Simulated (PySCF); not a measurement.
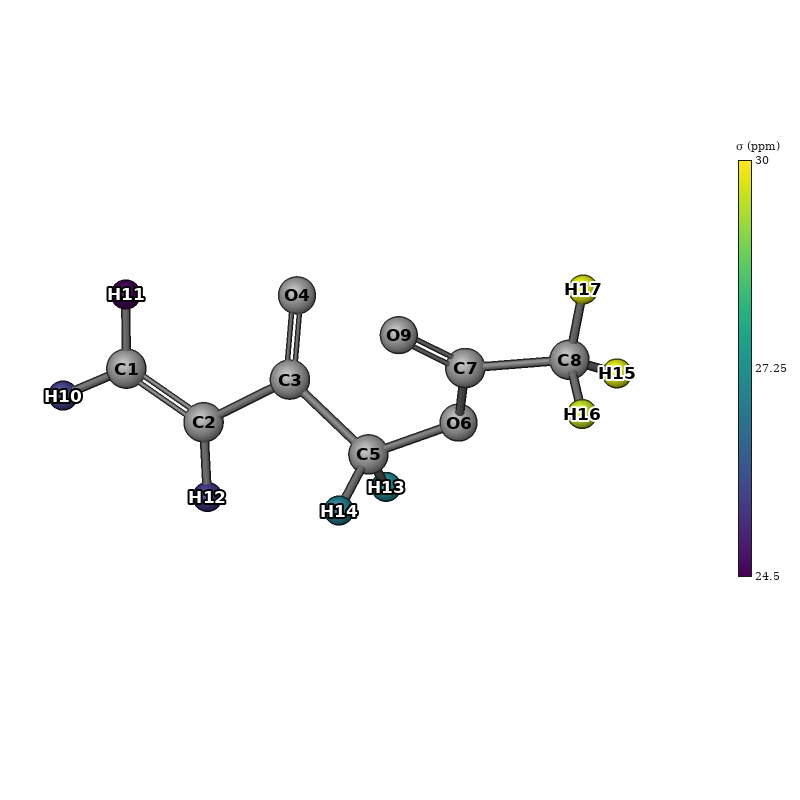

Atoms are coloured by their isotropic NMR shieldings (H only, the others grey). Geometry: an image of a reaction path computed with GFN2-xTB, not a minimum. Properties computed with GIAO PBE0/pcSseg-1 NMR shielding, non-relativistic, gas phase (PySCF 2.14.0).

Give the isotropic NMR shieldings of the H atoms atom by atom.

| atom | σ (ppm) |
| --- | --- |
| H10 | 25.58 |
| H11 | 24.53 |
| H12 | 25.34 |
| H13 | 27.05 |
| H14 | 26.77 |
| H15 | 29.68 |
| H16 | 29.48 |
| H17 | 29.70 |

Cost: the PBE0/pcSseg-1 NMR shielding run behind this (17 atoms in its input) needed 41 s on one thread of Arm Neoverse N1, with a peak memory of 0.88 GiB. The host was shared with other jobs.
